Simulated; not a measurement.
# Bond angles in 50SiO₂–25Al₂O₃–25CaO (mol %) glass

A 50SiO₂–25Al₂O₃–25CaO (mol %) glass at 2.63 g/cm³. 117 atoms were held at 4500 K as a melt, then quenched to 300 K at 20 K/ps, with the pair potential of Pedone and co-workers (2006). After that cell and atoms were relaxed with PBE, which took the density from 2.71 to 2.63 g/cm³.

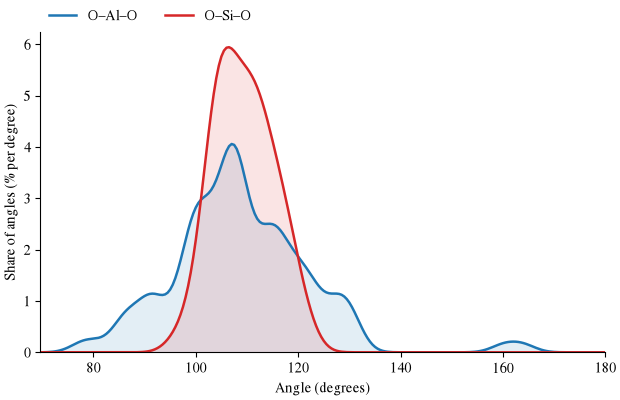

The O–Al–O angles average 108.7° with a standard deviation of 13.4°; 16 of the 18 Al atoms have four neighbours and 2 five, counted to 2.2 Å. The O–Si–O angles average 109.3° with a standard deviation of 5.7°; nearly all Si atoms have four neighbours. Real glass of this kind has fewer aluminium atoms without exactly four oxygens; some of these come from the fast quench. The curves are smoothed by 2.5°.

Values given without a source come from calculations.

Run time: 12 min on 4 threads of Intel Xeon Platinum 8259CL at 2.50GHz (Skylake/Cascade Lake), shared host (cell relaxation, PBE, CaAl2Si2O8, 117 atoms, k-mesh 1×1×1, cutoff 420 eV).
